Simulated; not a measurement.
Input file:

```
crystal:
  periodic: [false, false, false]
  atoms:
    - {symbol: Si, position_ang: [-0.849116, -0.866627, -0.125658]}
    - {symbol: C, position_ang: [2.626977, 1.649132, -0.999697]}
    - {symbol: C, position_ang: [-2.220538, -0.241504, 0.948771]}
    - {symbol: C, position_ang: [-1.070736, -2.627246, -0.669728]}
    - {symbol: H, position_ang: [-0.635151, 0.021109, -1.299149]}
    - {symbol: H, position_ang: [0.705931, 1.086259, 1.553748]}
    - {symbol: O, position_ang: [0.362784, 1.981035, 1.648260]}
    - {symbol: H, position_ang: [2.468468, 0.655922, -0.580988]}
    - {symbol: F, position_ang: [0.528986, -0.800757, 0.730424]}
    - {symbol: H, position_ang: [3.074049, 2.297567, -0.245038]}
    - {symbol: H, position_ang: [1.672416, 2.060485, -1.328835]}
    - {symbol: H, position_ang: [3.301145, 1.582418, -1.852978]}
    - {symbol: H, position_ang: [-1.989107, 0.767197, 1.299126]}
    - {symbol: H, position_ang: [-2.368654, -0.887116, 1.818150]}
    - {symbol: H, position_ang: [-3.159005, -0.207621, 0.388230]}
    - {symbol: H, position_ang: [-1.967646, -2.722914, -1.288195]}
    - {symbol: H, position_ang: [-1.180938, -3.293351, 0.189657]}
    - {symbol: H, position_ang: [-0.217215, -2.967806, -1.260225]}
    - {symbol: H, position_ang: [0.917252, 2.513917, 1.074124]}
basis:
  gaussian: {orbitals: def2-TZVPP}
hamiltonian: {xc: pbe0, dispersion: d4}
output: {orbitals: {seedname: orbitals}}
```

Command:

```sh
dft run in.yaml --threads 4 --pin off --events-out ev --progress --plain --max-ram 46080MiB --backend cuda --devices 0, --max-vram 37GiB
```

The product side of a reaction path; geometry: PBE0-D4/def2-TZVP.

Method: RKS PBE0-D4/def2-TZVPP.

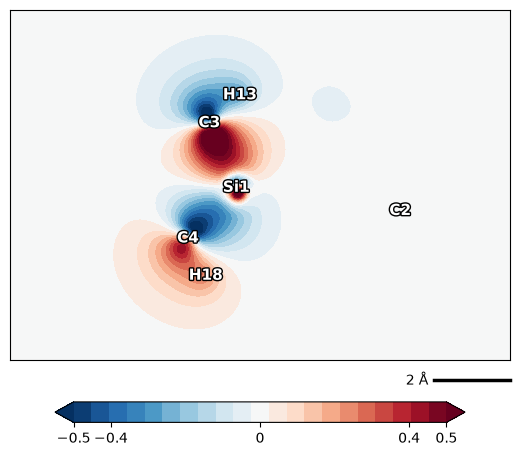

C2H7FSi···CH4···H2O. The HOMO−1 on the plane of atoms Si1, C3 and H13 (values in Å⁻³ᐟ²; the overall sign is arbitrary).

Question: Describe this orbital and give its energy.

Answer: Its weight (Hirshfeld) is mainly on C3 (about 30 %), Si1 (about 20 %) and C4 (about 20 %). Its energy is −8.91 eV.

The PBE0-D4/def2-TZVPP run behind this (19 atoms in its input) took 2.7 s on one NVIDIA H100 GPU, with 4 threads of AMD EPYC 7R13. The host and GPU were shared with other jobs. The program was a development build.
